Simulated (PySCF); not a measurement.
**Run report: C$_{3}$H$_{7}$FSi$_{2}$, spin–spin coupling calculation**

System: C$_{3}$H$_{7}$FSi$_{2}$.
Method: PBE0/3-21G indirect spin-spin coupling, non-relativistic, gas phase (PySCF 2.14.0).

The geometry comes from this level: GFN2-xTB. It belongs to a series of runs on one base structure; here: PBE0/3-21G; conv 1e-06; level_shift 0.1. Figures and captions count atoms from 1; the log counts them from 0 in places.

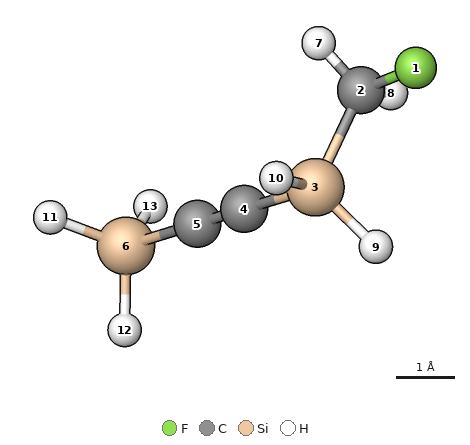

*The input geometry (ball-and-stick view, seen at a tilt; atoms are numbered from 1 in the order of the input).*

Bond lengths as drawn: C–C 1.21 Å, C–F 1.38 Å, C–H 1.09 Å, C–Si 1.85 to 1.92 Å and H–Si 1.46 to 1.47 Å.

**Input**
```
{"job": {"kind": "j", "xc": "PBE0", "basis": "3-21G", "scf": {"conv": 1e-06, "level_shift": 0.1}}, "charge": 0, "multiplicity": 1}
F     -3.806036    -0.342699     0.787299
C     -2.467772    -0.613861     0.570451
Si    -1.454086     1.018278     0.547704
C      0.293462     0.491238     0.252379
C      1.442706     0.160676     0.057832
Si     3.196316    -0.355915    -0.237472
H     -2.158866    -1.290261     1.371805
H     -2.413155    -1.157980    -0.376405
H     -1.930962     1.861167    -0.551768
H     -1.579116     1.676869     1.850556
H      3.854121    -0.483683     1.064892
H      3.839418     0.678254    -1.051132
H      3.179580    -1.641596    -0.939645
```

The first line tells a small driver script what to run in PySCF; the rest is the geometry in Å.

Command:
```bash
OMP_NUM_THREADS=1 python <driver script> task.json out
```

**What the program printed**
```
final grid: 106688 points
cycle   1  E = -792.4714107791  dE = -8.528e-02  |g| = 5.052e-01  |ddm| = 3.498e+00
cycle   2  E = -792.4803382190  dE = -8.927e-03  |g| = 5.485e-01  |ddm| = 9.998e-01
cycle   3  E = -792.5261131476  dE = -4.577e-02  |g| = 5.585e-02  |ddm| = 3.189e-01
cycle   4  E = -792.5270363606  dE = -9.232e-04  |g| = 1.932e-02  |ddm| = 8.682e-02
cycle   5  E = -792.5271079280  dE = -7.157e-05  |g| = 9.832e-03  |ddm| = 2.430e-02
cycle   6  E = -792.5271307662  dE = -2.284e-05  |g| = 2.493e-03  |ddm| = 9.500e-03
cycle   7  E = -792.5271319790  dE = -1.213e-06  |g| = 4.984e-04  |ddm| = 2.489e-03
cycle   8  E = -792.5271320406  dE = -6.164e-08  |g| = 9.948e-05  |ddm| = 5.078e-04
level shift removed, Fock matrix diagonalised once more
converged SCF energy = -792.5271320406

Indirect spin-spin couplings (Hz)
  i      j    bonds     total        FC       PSO       DSO        SD
  0 F    1 C    1   -203.833  -252.941    31.897     0.928    16.283
  0 F    2 Si   2    -22.053   -26.536     6.216     0.023    -1.755
  0 F    3 C    3      7.391     7.593     0.064    -0.210    -0.056
  0 F    4 C    4      0.952     1.116     0.142    -0.194    -0.114
  0 F    6 H    2     48.419    38.200    13.768    -0.753    -2.797
  0 F    7 H    2     48.371    38.118    13.795    -0.759    -2.783
  0 F    8 H    3      0.266    -0.542     1.324    -0.185    -0.331
  0 F    9 H    3      0.264    -0.544     1.325    -0.186    -0.331
  0 F   12 H    6      0.387     0.288     0.412    -0.316     0.003
  1 C    2 Si   1    -45.112   -44.233     0.630    -0.103    -1.406
  1 C    3 C    2      2.897     2.837     0.021     0.039         -
  1 C    4 C    3      3.050     3.112    -0.045    -0.017         -
  1 C    5 Si   4      0.762     0.767    -0.011     0.009    -0.003
  1 C    6 H    1    104.873   103.542     0.250     1.081         -
  1 C    7 H    1    104.953   103.623     0.250     1.080         -
  1 C    8 H    2     -1.106    -0.988     0.011    -0.129         -
  1 C    9 H    2     -1.112    -0.993     0.011    -0.130         -
  1 C   11 H    5      0.728     0.799     0.028    -0.099         -
  1 C   12 H    5      1.202     1.186     0.008     0.008         -
  2 Si   3 C    1    -46.298   -47.049     1.384    -0.105    -0.528
  2 Si   4 C    2     -2.319    -1.870    -0.204     0.059    -0.303
  2 Si   5 Si   3      1.749     1.602     0.079    -0.020     0.088
  2 Si   6 H    2      2.383     2.337    -0.000     0.095    -0.049
  2 Si   7 H    2      2.342     2.296    -0.000     0.095    -0.049
  2 Si   8 H    1   -131.576  -132.223     1.167    -0.308    -0.211
  2 Si   9 H    1   -131.559  -132.206     1.166    -0.308    -0.211
  2 Si  10 H    4      1.148     1.101    -0.029     0.090    -0.014
  2 Si  11 H    4      1.095     1.047    -0.027     0.089    -0.015
  2 Si  12 H    4      1.160     1.113    -0.033     0.094    -0.014
  3 C    4 C    1     94.294    91.069     3.086     0.140         -
  3 C    5 Si   2     -2.659    -2.281    -0.155     0.066    -0.290
  3 C    6 H    3     -0.146    -0.283     0.027     0.110         -
  3 C    7 H    3     -0.147    -0.283     0.027     0.110         -
  3 C    8 H    2     -1.040    -0.892    -0.013    -0.135         -
  3 C    9 H    2     -1.027    -0.879    -0.013    -0.134         -
  3 C   10 H    3      4.045     4.160     0.137    -0.252         -
  3 C   11 H    3      4.187     4.304     0.137    -0.254         -
  3 C   12 H    3      3.897     4.009     0.139    -0.251         -
  4 C    5 Si   1    -48.506   -49.134     1.272    -0.085    -0.560
  4 C    6 H    4     -0.263    -0.222    -0.005    -0.036         -
  4 C    7 H    4     -0.262    -0.221    -0.006    -0.035         -
  4 C    8 H    3      3.904     4.005     0.152    -0.253         -
  4 C    9 H    3      3.913     4.013     0.153    -0.253         -
  4 C   10 H    2     -2.803    -2.674     0.006    -0.135         -
  4 C   11 H    2     -2.677    -2.548     0.006    -0.135         -
  4 C   12 H    2     -2.877    -2.748     0.007    -0.136         -
  5 Si   8 H    4      1.087     1.043    -0.044     0.102    -0.014
  5 Si   9 H    4      1.083     1.040    -0.044     0.101    -0.014
  5 Si  10 H    1   -125.768  -126.255     0.874    -0.190    -0.196
  5 Si  11 H    1   -126.263  -126.751     0.874    -0.190    -0.196
  5 Si  12 H    1   -125.485  -125.973     0.873    -0.191    -0.194
  6 H    7 H    2    -12.749   -11.839     0.857    -1.766         -
  6 H    8 H    3      4.792     6.541     0.509    -2.258         -
  6 H    9 H    3      0.987     1.164     0.084    -0.261         -
  6 H   11 H    6     -0.442    -0.062     0.106    -0.487         -
  7 H    8 H    3      0.972     1.152     0.085    -0.265         -
  7 H    9 H    3      4.787     6.536     0.509    -2.257         -
  7 H   10 H    6     -0.277    -0.012     0.077    -0.342         -
  7 H   11 H    6     -0.288    -0.026     0.065    -0.327         -
  8 H    9 H    2      1.279     3.129     0.183    -2.033         -
  8 H   10 H    5      0.506     1.049     0.126    -0.668         -
  8 H   11 H    5      1.307     1.508     0.038    -0.240         -
  8 H   12 H    5     -0.212     0.179     0.090    -0.481         -
  9 H   10 H    5      1.297     1.492     0.038    -0.233         -
  9 H   11 H    5     -0.231     0.169     0.089    -0.489         -
  9 H   12 H    5      0.533     1.072     0.127    -0.665         -
 10 H   11 H    2     -3.251    -1.295     0.230    -2.185         -
 10 H   12 H    2     -3.275    -1.339     0.227    -2.163         -
 11 H   12 H    2     -3.238    -1.285     0.229    -2.183         -
```

**Results in brief**

- outcome: converged
- total energy: −792.527132 hartree
- HOMO: −7.81 eV
- LUMO: −0.12 eV
- dipole moment: 1.94 D
- hardware: 1 CPU thread, shared host
- wall time: 10 s
- peak memory: 0.5 GiB

**Notes**

Settings chosen away from the usual ones: PBE0/3-21G; conv 1e-06; level_shift 0.1.

Hardware used: one thread of Arm Neoverse V1. The machine was shared with other jobs.
